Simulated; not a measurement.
**WTe₂: single-point calculation**

WTe₂ (slab, 3 atoms in the cell), computed with DFT, PBE, dispersion d3bj, plane waves, PAW.

The run did not end well.

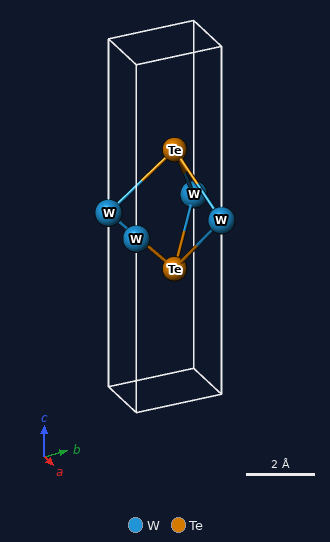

**Figure 1.** The structure as given in the input (ball-and-stick view of the cell of the calculation, with the vacuum cut short, seen slightly off an axis).

### Input
```yaml
crystal:
  lattice:
    - [3.5100982963, 0.0, 0.0]
    - [-1.7550491481, 3.0398342944, 0.0]
    - [0.0, 0.0, 32.0]
  atoms:
    - { symbol: W, position: [0.0, 0.0, 0.5] }
    - { symbol: Te, position: [0.3333333333, 0.6666666667, 0.5569970952] }
    - { symbol: Te, position: [0.3333333333, 0.6666666667, 0.4430029048] }
  periodic: [true, true, false]
basis:
  ecutwfc: 420
kpoints:
  mp_grid: { grid: [10, 10, 1] }
hamiltonian:
  xc: pbe
  dispersion: d3bj
scf:
  occupations: { method: gaussian, width: 0.02 }
  lower_state_search: full
output:
  forces: true
  eigenvalues: true
  stress: true
efield:
  axis: 3
  amplitude: -0.2
```

Machine: 1 thread of Intel Xeon (Granite Rapids), 32 GiB of memory available, shared host.

Launch command:
```bash
dft run input.yaml --threads 1 --pin off --max-ram 2560MiB --backend cpu --events-out ev --progress --plain --runs-dir out
```

### Log
```
the run goes by scf.lower_state_search full: where its kind and settings allow, a search for a lower-energy state can add stability tests and further SCF calculations, which can take many times as long as the SCF (see the manual's entry of the key); standard usually adds fewer, off none
Engine: dft, x86_64-unknown-linux-gnu
Pseudopotentials: kind: paw
Pseudopotential: W, paw, valence charge 14, recommended cutoff 420 eV (normal), W.paw
Pseudopotential: Te, paw, valence charge 16, recommended cutoff 420 eV (normal), Te.paw
Functional definition: PBE
  parameter kappa = 0.804
  parameter beta = 0.06672455060314922
  exchange = pbe_x(kappa = kappa, mu = beta*pi^2/3)
  correlation = pbe_c(beta = beta)
Crystal: 3 atoms, lattice volume = 341.444 Å³
Basis set: ecut = 420 eV, 6653 PW (Γ), exchange–correlation on 48×48×432 points (8 copies of the dense FFT grid, shifted against one another)
Bands: 28, of which v1, the nominal top of the filled ones, is band 23 counted from 1 (22 counted from 0)
Symmetry: 6 space group operations
k-points: 14 of 100 (time reversal used)
Non-local potential: W, projectors of the file, l = 0: 3, l = 1: 2, l = 2: 2, l = 3: 1
Non-local potential: Te, projectors of the file, l = 0: 2, l = 1: 2, l = 2: 2, l = 3: 2
PAW form: soft (Blöchl's): semilocal exchange-correlation on the pseudo side does not see the compensation charge
PAW one-centre angular grid: W, 590 points (default); XC on 64 Gauss nodes
PAW one-centre angular grid: Te, 590 points (default); XC on 64 Gauss nodes
Initial density: superposition of atomic densities (neutral atoms: chi_scale 0, normalization atom, screened)
Initial wavefunctions: pseudopotential atomic-orbital guess
Functional: x = pbe(κ = 0.804, μ = 0.2195149727645171), c = pbe(β = 0.06672455060314922)
SCF iter   1: F=—  HF=-24346.502165 eV  |F-HF|=—  |Δ(HF+E_count)|=         —  Δρ=1.37e-2  dr2=2.45e0  ethr=3.10e-3  p=-0.075 e·Å  V_vac-E_F(+/−)=4.49/6.71 eV  ⟨swp⟩=19.7  Hψ=3316  notcnv=0
efield: sawtooth ramp at fractional position 0.7812 (placed from the atoms, in the widest stretch of the axis that holds none; the zero of the levels goes with the place), width 0.4375; the density the first Hamiltonian is built on has a dipole p = -0.075 e·Å; `efield.dipole_correction` is off, so that where the cell repeats along the axis the dipole's images put a field D = -3.98e-2 V/Å through it; the planar-averaged density in the ramp window peaks in size at 3.1e-6 e/Å³
preconditioner: auto → Resta (q_TF=auto, 1.953 Å⁻¹)  ε∞=2.2  [insulator: Δε(μ)=1.285 eV  Ē_g=7.672 eV  σ=0.020 eV  W_gap=1.00  n_scr=18 (ndim 8)  ℏωp=8.5 eV  f_vac=0.750  D(μ)=0.00/eV (n_scr^D=0)  ε∞_Penn≈2.2  vacuum switching on, ρ_ref=4.3e-3 e/Å³]
SCF iter   2: F=—  HF=-24346.344267 eV  |F-HF|=—  |Δ(HF+E_count)|=   1.58e-1  Δρ=1.35e-2  dr2=1.80e0  ethr=3.10e-3  p=-0.070 e·Å  V_vac-E_F(+/−)=2.48/4.78 eV  ⟨swp⟩=4.8  Hψ=976  notcnv=0  defer=13
SCF iter   3: F=—  HF=-24346.115513 eV  |F-HF|=—  |Δ(HF+E_count)|=   2.29e-1  Δρ=5.41e-3  dr2=1.93e-1  ethr=3.10e-3  p=-0.076 e·Å  V_vac-E_F(+/−)=3.37/5.57 eV  ⟨swp⟩=3.6  Hψ=627  notcnv=0  defer=13
SCF iter   4: F=—  HF=-24346.092402 eV  |F-HF|=—  |Δ(HF+E_count)|=   2.31e-2  Δρ=1.81e-3  dr2=1.40e-2  ethr=4.20e-4  p=-0.070 e·Å  V_vac-E_F(+/−)=2.98/5.27 eV  ⟨swp⟩=3.5  Hψ=824  notcnv=0  defer=14
SCF iter   5: F=—  HF=-24346.094150 eV  |F-HF|=—  |Δ(HF+E_count)|=   1.75e-3  Δρ=8.58e-4  dr2=2.84e-2  ethr=3.05e-5  p=-0.084 e·Å  V_vac-E_F(+/−)=3.01/5.07 eV  ⟨swp⟩=4.7  Hψ=845  notcnv=0  defer=14
SCF iter   6: F=—  HF=-24346.092177 eV  |F-HF|=—  |Δ(HF+E_count)|=   1.97e-3  Δρ=3.31e-4  dr2=1.16e-3  ethr=3.05e-5  p=-0.073 e·Å  V_vac-E_F(+/−)=2.90/5.15 eV  ⟨swp⟩=3.9  Hψ=639  notcnv=0  defer=14
SCF iter   7: F=—  HF=-24346.092119 eV  |F-HF|=—  |Δ(HF+E_count)|=   5.81e-5  Δρ=8.62e-5  dr2=2.22e-5  ethr=2.52e-6  p=-0.074 e·Å  V_vac-E_F(+/−)=2.90/5.13 eV  ⟨swp⟩=2.9  Hψ=575  notcnv=0  defer=14
SCF iter   8: F=—  HF=-24346.092217 eV  |F-HF|=—  |Δ(HF+E_count)|=   9.80e-5  Δρ=2.49e-5  dr2=1.95e-5  ethr=4.83e-8  p=-0.074 e·Å  V_vac-E_F(+/−)=2.90/5.13 eV  ⟨swp⟩=3.9  Hψ=785  notcnv=0  defer=14
SCF iter   9: F=—  HF=-24346.092217 eV  |F-HF|=—  |Δ(HF+E_count)|=   1.86e-7  Δρ=4.13e-6  dr2=4.40e-7  ethr=4.24e-8  p=-0.075 e·Å  V_vac-E_F(+/−)=2.90/5.12 eV  ⟨swp⟩=2.2  Hψ=491  notcnv=0  defer=14
SCF iter  10: F=-24346.092217 eV  HF=-24346.092217 eV  |F-HF|=4.15e-8  |Δ(HF+E_count)|=   9.83e-8  Δρ=1.20e-6  dr2=4.70e-8  ethr=2.17e-10  p=-0.075 e·Å  V_vac-E_F(+/−)=2.90/5.12 eV  ⟨swp⟩=20.1  Hψ=2533  notcnv=0
SCF 1 converged in 10 iterations: F = -24346.092217 eV  dr2 = 4.70e-8
  greatest PAW one-centre occupation: 0.999 electrons in one spin orbital (limit 2), on the W atom at site 0 (counted from 0), in its partial waves of l = 0
Symmetry: 1 space group operations
k-points: 52 of 100 (time reversal used)
Initial density: read from a saved state, or passed on in memory by an earlier SCF of this step, an earlier step, the calling program or the single point that the run made first
iter 1 solved again at ethr=2.17e-8 eV; its pass at ethr=3.10e-3 eV (dr2=9.98e-6 eV) is discarded
SCF iter   1: F=—  HF=-24346.092213 eV  |F-HF|=—  |Δ(HF+E_count)|=         —  Δρ=1.22e-6  dr2=4.66e-8  ethr=2.17e-8  p=-0.075 e·Å  V_vac-E_F(+/−)=2.90/5.12 eV  ⟨swp⟩=7.7  Hψ=19547  notcnv=0
efield: sawtooth ramp at fractional position 0.7812 (kept from the solve that this one continues, or follows in the run), width 0.4375; the density the first Hamiltonian is built on has a dipole p = -0.075 e·Å; `efield.dipole_correction` is off, so that where the cell repeats along the axis the dipole's images put a field D = -3.96e-2 V/Å through it; the planar-averaged density in the ramp window peaks in size at 2.8e-6 e/Å³
preconditioner: auto → Resta (q_TF=auto, 1.953 Å⁻¹)  ε∞=2.3  [insulator: Δε(μ)=1.392 eV  Ē_g=7.552 eV  σ=0.020 eV  W_gap=1.00  n_scr=18 (ndim 8)  ℏωp=8.5 eV  f_vac=0.755  D(μ)=0.00/eV (n_scr^D=0)  ε∞_Penn≈2.3  vacuum switching on, ρ_ref=4.1e-3 e/Å³]
SCF iter   2: F=—  HF=-24346.092217 eV  |F-HF|=—  |Δ(HF+E_count)|=   3.96e-6  Δρ=1.60e-6  dr2=1.53e-7  ethr=1.01e-10  p=-0.075 e·Å  V_vac-E_F(+/−)=2.90/5.12 eV  ⟨swp⟩=4.9  Hψ=4738  notcnv=0
SCF iter   3: F=-24346.092217 eV  HF=-24346.092217 eV  |F-HF|=5.17e-10  |Δ(HF+E_count)|=   1.18e-8  Δρ=4.42e-7  dr2=1.95e-9  ethr=1.01e-10  p=-0.075 e·Å  V_vac-E_F(+/−)=2.90/5.12 eV  ⟨swp⟩=1.7  Hψ=3450  notcnv=0
SCF 2 converged in 3 iterations: F = -24346.092217 eV  dr2 = 1.95e-9
Step cancelled. What follows is not a result of the run: it is the report of the last solve that finished, which converged after 3 SCF iterations.
Free energy (F): -24346.092217 eV
Harris-Foulkes:  -24346.092217 eV  (|F-HF|=5.17e-10)
Internal energy: -24346.092217 eV  (E = F + TS)
E sigma→0 (E₀):  -24346.092217 eV
Fermi energy:    -4.066199 eV
Dipole field:    D = -0.039590 V/Å  (p = -0.074704 e·Å, saw-weighted)
Work function:   not extracted (applied field tilts the vacuum); planar V_es + V_field profile in the machine report
Levels:          The Fermi level and band energies are counted from a zero that moves with the ramp; work functions are not
--- Per-component energies (eV) ---
  E_band       = -1405.035348
  E_kinetic    = 813.188961
  E_local      = -113380.271311  (includes V_loc(G=0)·N_el)
  E_nonlocal   = -618.296909
  E_hartree    = 56557.414246
  E_xc         = -515.786051
  E_vxc        = -447.522459  (∫ρ·V_xc dr)
  E_paw        = -17888.508396  (= ΣΔE_a)
  E_vpaw       = -886.940829  (= ΣTr[D̂ρ^β])
  E_aug_tail   = -0.000402  (compensation charges beyond the density's cutoff)
  E_efield     = -0.014941  (sawtooth field / dipole correction)
  E_vefield    = -0.014941  (∫n·V_field dr)
  E_ewald      = 50687.348089
  E_disp       = -1.165503  (pairwise vdW)
  E_smearing   = -0.000000  (= −TS)
  E_closure    = 0.000000  (closes the sum)
  Σ components = -24346.092217   (vs F -24346.092217, Δ=0.00e0)
End of that report.
Error: SIGTERM received: cancelled by the caller after 13 completed passes of a stability check
```

### Outcome

```json
{"quantity": "outcome", "value": "stopped at the time limit"}
{"quantity": "wall time", "value": "1.7 min"}
{"quantity": "peak memory", "value": "0.85 GiB"}
```

### Diagnosis

Settings chosen away from the usual ones: kpoints.mp_grid.grid set to [10, 10, 1] (from [12, 12, 1]); scf.lower_state_search set to full. The run was cut off by its time limit, so the output is incomplete.
